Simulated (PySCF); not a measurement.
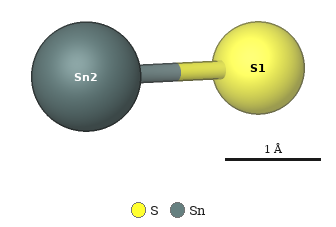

The starting structure (ball-and-stick view, seen at a tilt; atoms are numbered from 1 in the order of the input). Sticks mark near contacts.

# Run report: SnS, molecular dynamics

System: SnS, SMILES [S][Sn].
Method: SPW92/TZP, RKS (PySCF 2.14.0).

Figures and captions count atoms from 1; the log counts them from 0 in places.

Input file (run.py):
```python
import numpy
from pyscf import gto, dft
from pyscf import md

molecule = gto.M(
    atom='''
S
Sn 1 2.209026
''',
    spin=0,
    verbose=3,
    basis='tzp',
    max_memory=1860,
    charge=0,
)

ks = dft.RKS(molecule)
ks.xc = 'spw92'
veloc = md.distributions.MaxwellBoltzmannVelocity(molecule, T=300, rng=numpy.random.default_rng(320))
frames = []
dyn = md.integrators.VelocityVerlet(ks.nuc_grad_method().as_scanner(), dt=10.3, steps=15, veloc=veloc, incore_anyway=True, frames=frames)
dyn.run()
print('time (au)  E_pot  E_kin  E_tot')
for f in frames:
    print('%8.1f %15.8f %12.8f %15.8f' % (f.time, f.epot, f.ekin, f.etot))
```

Run on 1 thread of Arm Neoverse V2, 24 GiB of memory available, shared host.

Launch command:
```bash
OMP_NUM_THREADS=1 python run.py
```

Log:
```
BOMD Time 0.00
converged SCF energy = -6411.70392708105
--------------- RKS_Scanner gradients ---------------
         x                y                z
0 S    -0.0329990814     0.0000000000     0.0000000000
1 Sn     0.0329717419    -0.0000000000     0.0000000000
----------------------------------------------
----------- VelocityVerlet final geometry -----------
         x                y                z
0 S     0.0000000000     0.0000000000     0.0000000000
1 Sn     4.1744541420     0.0000000000     0.0000000000
----------------------------------------------
------------ VelocityVerlet final velocity -----------
         x                y                z
0 S     0.0001650948     0.0001054662     0.0001772307
1 Sn    -0.0000083112     0.0000611465    -0.0000200422
----------------------------------------------
Ekin =   0.0024937869681
Epot = -6411.7039270810546
Etot = -6411.7014332940862

BOMD Time 10.30

WARN: Mole.unit (angstrom) is changed to B

converged SCF energy = -6411.70398692219
--------------- RKS_Scanner gradients ---------------
         x                y                z
0 S    -0.0326428080     0.0000036484     0.0000162394
1 Sn     0.0326153852    -0.0000035405    -0.0000157592
----------------------------------------------
----------- VelocityVerlet final geometry -----------
         x                y                z
0 S     0.0017305109     0.0010863016     0.0018254762
1 Sn     4.1743605348     0.0006298092    -0.0002064342
----------------------------------------------
------------ VelocityVerlet final velocity -----------
         x                y                z
0 S     0.0001708952     0.0001054659     0.0001772293
1 Sn    -0.0000098566     0.0000611466    -0.0000200418
----------------------------------------------
Ekin =   0.0025536296301
Epot = -6411.7039869221862
Etot = -6411.7014332925564

BOMD Time 20.60
converged SCF energy = -6411.7040485064
--------------- RKS_Scanner gradients ---------------
         x                y                z
0 S    -0.0322697894     0.0000071550     0.0000318475
1 Sn     0.0322422969    -0.0000069381    -0.0000308828
----------------------------------------------
----------- VelocityVerlet final geometry -----------
         x                y                z
0 S     0.0035204416     0.0021725966     0.0036509229
1 Sn     4.1742510966     0.0012596201    -0.0004128608
----------------------------------------------
------------ VelocityVerlet final velocity -----------
         x                y                z
0 S     0.0001766312     0.0001054649     0.0001772250
1 Sn    -0.0000113848     0.0000611469    -0.0000200407
----------------------------------------------
Ekin =   0.0026152148618
Epot = -6411.7040485064044
Etot = -6411.7014332915423

BOMD Time 30.90
converged SCF energy = -6411.70411171978
--------------- RKS_Scanner gradients ---------------
         x                y                z
0 S    -0.0318805718     0.0000105803     0.0000470934
1 Sn     0.0318530246    -0.0000102533    -0.0000456402
----------------------------------------------
----------- VelocityVerlet final geometry -----------
         x                y                z
0 S     0.0053691131     0.0032588785     0.0054763116
1 Sn     4.1741260084     0.0018894343    -0.0006192723
----------------------------------------------
------------ VelocityVerlet final velocity -----------
         x                y                z
0 S     0.0001822998     0.0001054633     0.0001772180
1 Sn    -0.0000128950     0.0000611473    -0.0000200389
----------------------------------------------
Ekin =   0.0026784287577
Epot = -6411.7041117197759
Etot = -6411.7014332910185

BOMD Time 41.20
converged SCF energy = -6411.70417644482
--------------- RKS_Scanner gradients ---------------
         x                y                z
0 S    -0.0314751364     0.0000139174     0.0000619464
1 Sn     0.0314475508    -0.0000134793    -0.0000600009
----------------------------------------------
----------- VelocityVerlet final geometry -----------
         x                y                z
0 S     0.0072758168     0.0043451412     0.0073016145
1 Sn     4.1739854591     0.0025192536    -0.0008256617
----------------------------------------------
------------ VelocityVerlet final velocity -----------
         x                y                z
0 S     0.0001878981     0.0001054612     0.0001772084
1 Sn    -0.0000143865     0.0000611478    -0.0000200364
----------------------------------------------
Ekin =   0.0027431538146
Epot = -6411.7041764448168
Etot = -6411.7014332910021

BOMD Time 51.50
converged SCF energy = -6411.70424256043
--------------- RKS_Scanner gradients ---------------
         x                y                z
0 S    -0.0310534584     0.0000171610     0.0000763825
1 Sn     0.0310258523    -0.0000166106    -0.0000739414
----------------------------------------------
----------- VelocityVerlet final geometry -----------
         x                y                z
0 S     0.0092398149     0.0054313786     0.0091268047
1 Sn     4.1738296457     0.0031490793    -0.0010320220
----------------------------------------------
------------ VelocityVerlet final velocity -----------
         x                y                z
0 S     0.0001934234     0.0001054584     0.0001771962
1 Sn    -0.0000158586     0.0000611485    -0.0000200332
----------------------------------------------
Ekin =   0.0028092688715
Epot = -6411.7042425604304
Etot = -6411.7014332915587

BOMD Time 61.80
converged SCF energy = -6411.70430994227
--------------- RKS_Scanner gradients ---------------
         x                y                z
0 S    -0.0306147599     0.0000202227     0.0000900078
1 Sn     0.0305871523    -0.0000195589    -0.0000870682
----------------------------------------------
----------- VelocityVerlet final geometry -----------
         x                y                z
0 S     0.0112603396     0.0065175847     0.0109518559
1 Sn     4.1736587728     0.0037789132    -0.0012383464
----------------------------------------------
------------ VelocityVerlet final velocity -----------
         x                y                z
0 S     0.0001988727     0.0001054551     0.0001771815
1 Sn    -0.0000173103     0.0000611494    -0.0000200294
----------------------------------------------
Ekin =   0.0028766487956
Epot = -6411.7043099422672
Etot = -6411.7014332934714

BOMD Time 72.10
converged SCF energy = -6411.70437846108
--------------- RKS_Scanner gradients ---------------
         x                y                z
0 S    -0.0301612518     0.0000233490     0.0001039196
1 Sn     0.0301336633    -0.0000225706    -0.0001004790
----------------------------------------------
----------- VelocityVerlet final geometry -----------
         x                y                z
0 S     0.0133365925     0.0076037540     0.0127767432
1 Sn     4.1734730532     0.0044087565    -0.0014446286
----------------------------------------------
------------ VelocityVerlet final velocity -----------
         x                y                z
0 S     0.0002042431     0.0001054513     0.0001771643
1 Sn    -0.0000187410     0.0000611504    -0.0000200250
----------------------------------------------
Ekin =   0.0029451658708
Epot = -6411.7043784610778
Etot = -6411.7014332952067

BOMD Time 82.40
converged SCF energy = -6411.70444798681
--------------- RKS_Scanner gradients ---------------
         x                y                z
0 S    -0.0296907397     0.0000262780     0.0001169517
1 Sn     0.0296631921    -0.0000253838    -0.0001130081
----------------------------------------------
----------- VelocityVerlet final geometry -----------
         x                y                z
0 S     0.0154677479     0.0086898808     0.0146014413
1 Sn     4.1732727073     0.0050386108    -0.0016508619
----------------------------------------------
------------ VelocityVerlet final velocity -----------
         x                y                z
0 S     0.0002095319     0.0001054469     0.0001771448
1 Sn    -0.0000201500     0.0000611515    -0.0000200200
----------------------------------------------
Ekin =   0.0030146893613
Epot = -6411.7044479868073
Etot = -6411.7014332974459

BOMD Time 92.70
converged SCF energy = -6411.70451838484
--------------- RKS_Scanner gradients ---------------
         x                y                z
0 S    -0.0292038943     0.0000290940     0.0001294795
1 Sn     0.0291764106    -0.0000280831    -0.0001250316
----------------------------------------------
----------- VelocityVerlet final geometry -----------
         x                y                z
0 S     0.0176529495     0.0097759598     0.0164259266
1 Sn     4.1730579632     0.0056684774    -0.0018570404
----------------------------------------------
------------ VelocityVerlet final velocity -----------
         x                y                z
0 S     0.0002147361     0.0001054420     0.0001771231
1 Sn    -0.0000215364     0.0000611528    -0.0000200144
----------------------------------------------
Ekin =   0.0030850845768
Epot = -6411.7045183848404
Etot = -6411.7014333002635

BOMD Time 103.00
converged SCF energy = -6411.70458951792
--------------- RKS_Scanner gradients ---------------
         x                y                z
0 S    -0.0287007188     0.0000317896     0.0001414701
1 Sn     0.0286733233    -0.0000306611    -0.0001365173
----------------------------------------------
----------- VelocityVerlet final geometry -----------
         x                y                z
0 S     0.0198913110     0.0108619858     0.0182501762
1 Sn     4.1728290573     0.0062983577    -0.0020631583
----------------------------------------------
------------ VelocityVerlet final velocity -----------
         x                y                z
0 S     0.0002198528     0.0001054366     0.0001770991
1 Sn    -0.0000228995     0.0000611541    -0.0000200082
----------------------------------------------
Ekin =   0.0031562143288
Epot = -6411.7045895179244
Etot = -6411.7014333035959

BOMD Time 113.30
converged SCF energy = -6411.70466124692
--------------- RKS_Scanner gradients ---------------
         x                y                z
0 S    -0.0281803677     0.0000342635     0.0001524715
1 Sn     0.0281530855    -0.0000330163    -0.0001470139
----------------------------------------------
----------- VelocityVerlet final geometry -----------
         x                y                z
0 S     0.0221819165     0.0119479539     0.0200741682
1 Sn     4.1725862338     0.0069282528    -0.0022692098
----------------------------------------------
------------ VelocityVerlet final velocity -----------
         x                y                z
0 S     0.0002248790     0.0001054308     0.0001770731
1 Sn    -0.0000242385     0.0000611556    -0.0000200015
----------------------------------------------
Ekin =   0.0032279381650
Epot = -6411.7046612469221
Etot = -6411.7014333087573

BOMD Time 123.60
converged SCF energy = -6411.70473342782
--------------- RKS_Scanner gradients ---------------
         x                y                z
0 S    -0.0276453298     0.0000368009     0.0001637534
1 Sn     0.0276181874    -0.0000354343    -0.0001577920
----------------------------------------------
----------- VelocityVerlet final geometry -----------
         x                y                z
0 S     0.0245238188     0.0130338597     0.0218978828
1 Sn     4.1723297452     0.0075581639    -0.0024751900
----------------------------------------------
------------ VelocityVerlet final velocity -----------
         x                y                z
0 S     0.0002298120     0.0001054245     0.0001770452
1 Sn    -0.0000255526     0.0000611573    -0.0000199944
----------------------------------------------
Ekin =   0.0033001143033
Epot = -6411.7047334278250
Etot = -6411.7014333135221

BOMD Time 133.90
converged SCF energy = -6411.70480591766
--------------- RKS_Scanner gradients ---------------
         x                y                z
0 S    -0.0270931885     0.0000391002     0.0001739730
1 Sn     0.0270662128    -0.0000376135    -0.0001675097
----------------------------------------------
----------- VelocityVerlet final geometry -----------
         x                y                z
0 S     0.0269160439     0.0141196985     0.0237212992
1 Sn     4.1720598511     0.0081880923    -0.0026810936
----------------------------------------------
------------ VelocityVerlet final velocity -----------
         x                y                z
0 S     0.0002346489     0.0001054178     0.0001770153
1 Sn    -0.0000268411     0.0000611590    -0.0000199867
----------------------------------------------
Ekin =   0.0033725989260
Epot = -6411.7048059176614
Etot = -6411.7014333187353

BOMD Time 144.20
converged SCF energy = -6411.70487857006
--------------- RKS_Scanner gradients ---------------
         x                y                z
0 S    -0.0265238291     0.0000411557     0.0001831049
1 Sn     0.0264970475    -0.0000395483    -0.0001761423
----------------------------------------------
----------- VelocityVerlet final geometry -----------
         x                y                z
0 S     0.0293575869     0.0152054661     0.0255443989
1 Sn     4.1717768194     0.0088180389    -0.0028869159
----------------------------------------------
------------ VelocityVerlet final velocity -----------
         x                y                z
0 S     0.0002393868     0.0001054107     0.0001769838
1 Sn    -0.0000281031     0.0000611608    -0.0000199786
----------------------------------------------
Ekin =   0.0034452441809
Epot = -6411.7048785700563
Etot = -6411.7014333258758
time (au)  E_pot  E_kin  E_tot
     0.0  -6411.70392708   0.00249379  -6411.70143329
    10.3  -6411.70398692   0.00255363  -6411.70143329
    20.6  -6411.70404851   0.00261521  -6411.70143329
    30.9  -6411.70411172   0.00267843  -6411.70143329
    41.2  -6411.70417644   0.00274315  -6411.70143329
    51.5  -6411.70424256   0.00280927  -6411.70143329
    61.8  -6411.70430994   0.00287665  -6411.70143329
    72.1  -6411.70437846   0.00294517  -6411.70143330
    82.4  -6411.70444799   0.00301469  -6411.70143330
    92.7  -6411.70451838   0.00308508  -6411.70143330
   103.0  -6411.70458952   0.00315621  -6411.70143330
   113.3  -6411.70466125   0.00322794  -6411.70143331
   123.6  -6411.70473343   0.00330011  -6411.70143331
   133.9  -6411.70480592   0.00337260  -6411.70143332
   144.2  -6411.70487857   0.00344524  -6411.70143333
```

Trajectory as extended XYZ (Å, eV, eV/Å), 15 frames, from step=0 to step=14:
```
2
Properties=species:S:1:pos:R:3 step=0 time_fs=0.0 energy=-174471.35205
S     0.0000    0.0000    0.0000
Sn    2.2090    0.0000    0.0000
2
Properties=species:S:1:pos:R:3 step=1 time_fs=0.2 energy=-174471.35368
S     0.0009    0.0006    0.0010
Sn    2.2090    0.0003   -0.0001
2
Properties=species:S:1:pos:R:3 step=2 time_fs=0.5 energy=-174471.35536
S     0.0019    0.0011    0.0019
Sn    2.2089    0.0007   -0.0002
2
Properties=species:S:1:pos:R:3 step=3 time_fs=0.7 energy=-174471.35708
S     0.0028    0.0017    0.0029
Sn    2.2089    0.0010   -0.0003
2
Properties=species:S:1:pos:R:3 step=4 time_fs=1.0 energy=-174471.35884
S     0.0039    0.0023    0.0039
Sn    2.2088    0.0013   -0.0004
2
Properties=species:S:1:pos:R:3 step=5 time_fs=1.2 energy=-174471.36064
S     0.0049    0.0029    0.0048
Sn    2.2087    0.0017   -0.0005
2
Properties=species:S:1:pos:R:3 step=6 time_fs=1.5 energy=-174471.36247
S     0.0060    0.0034    0.0058
Sn    2.2086    0.0020   -0.0007
2
Properties=species:S:1:pos:R:3 step=7 time_fs=1.7 energy=-174471.36434
S     0.0071    0.0040    0.0068
Sn    2.2085    0.0023   -0.0008
2
Properties=species:S:1:pos:R:3 step=8 time_fs=2.0 energy=-174471.36623
S     0.0082    0.0046    0.0077
Sn    2.2084    0.0027   -0.0009
2
Properties=species:S:1:pos:R:3 step=9 time_fs=2.2 energy=-174471.36814
S     0.0093    0.0052    0.0087
Sn    2.2083    0.0030   -0.0010
2
Properties=species:S:1:pos:R:3 step=10 time_fs=2.5 energy=-174471.37008
S     0.0105    0.0057    0.0097
Sn    2.2082    0.0033   -0.0011
2
Properties=species:S:1:pos:R:3 step=11 time_fs=2.7 energy=-174471.37203
S     0.0117    0.0063    0.0106
Sn    2.2080    0.0037   -0.0012
2
Properties=species:S:1:pos:R:3 step=12 time_fs=3.0 energy=-174471.37400
S     0.0130    0.0069    0.0116
Sn    2.2079    0.0040   -0.0013
2
Properties=species:S:1:pos:R:3 step=13 time_fs=3.2 energy=-174471.37597
S     0.0142    0.0075    0.0126
Sn    2.2078    0.0043   -0.0014
2
Properties=species:S:1:pos:R:3 step=14 time_fs=3.5 energy=-174471.37795
S     0.0155    0.0080    0.0135
Sn    2.2076    0.0047   -0.0015
```

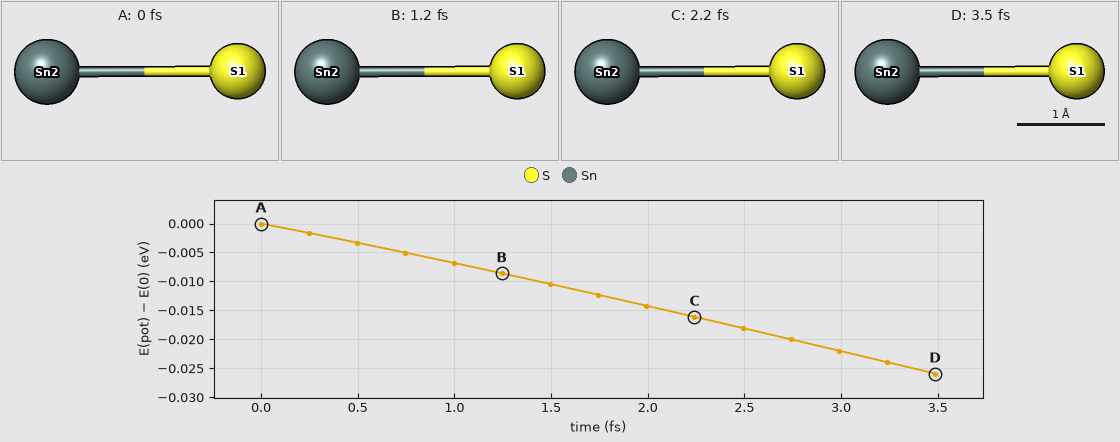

Frames of the molecular dynamics (ball-and-stick, seen on its broad side) above the curves, on which the letters mark them. The trajectory kept here has 15 frames over 3.488 fs. The potential energy ends 0.026 eV below its first value. After an unweighted best fit of the last frame on the first, the root-mean-square displacement is 0.01 Å.

Results in brief:

- outcome: finished
- trajectory: 15 frames kept, 3.488 fs
- basis functions (step not recorded): 113
- wall time: 3.4 min
- peak memory: 0.48 GiB

Notes:

The record of the run, not the program, notes: no relativistic term for heavy atoms. So short a trajectory is not equilibrated.
